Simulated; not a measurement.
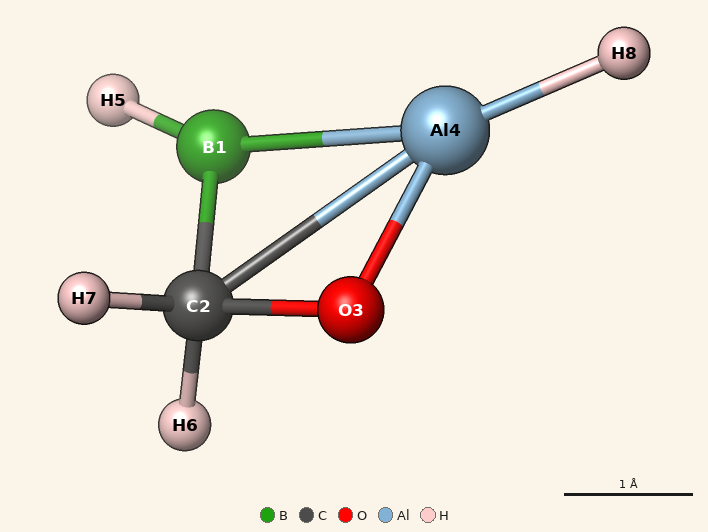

Orthographic view. Atoms fade into the background with distance from the viewer. The geometry was computed by an optimisation with PBE0-D4/def2-TZVP. No frequency run is at hand to confirm it as a minimum.

Give the geometry as a Z-matrix, atoms in numerical order, with these reference atoms: 2 to 1; 3 to 2, 1; 4 to 3, 2, 1; 5 to 1, 2, 3; 6 to 2, 3, 4; 7 to 2, 6, 3; 8 to 4, 3, 2.

```
B  
C    1   1.570
O    2   1.448   1   107.0
Al   3   1.730   2    96.8   1     0.0
H    1   1.192   2   127.1   3   180.0
H    2   1.103   3   110.5   4   121.8
H    2   1.103   6   105.5   3  -119.4
H    4   1.586   3   126.0   2   180.0
```

Cost: the PBE0-D4/def2-TZVP run behind this (8 atoms in its input) took 17 s of wall time on 2 threads of Arm Neoverse V2. The host was shared, so the time is rough. The program was a development build.
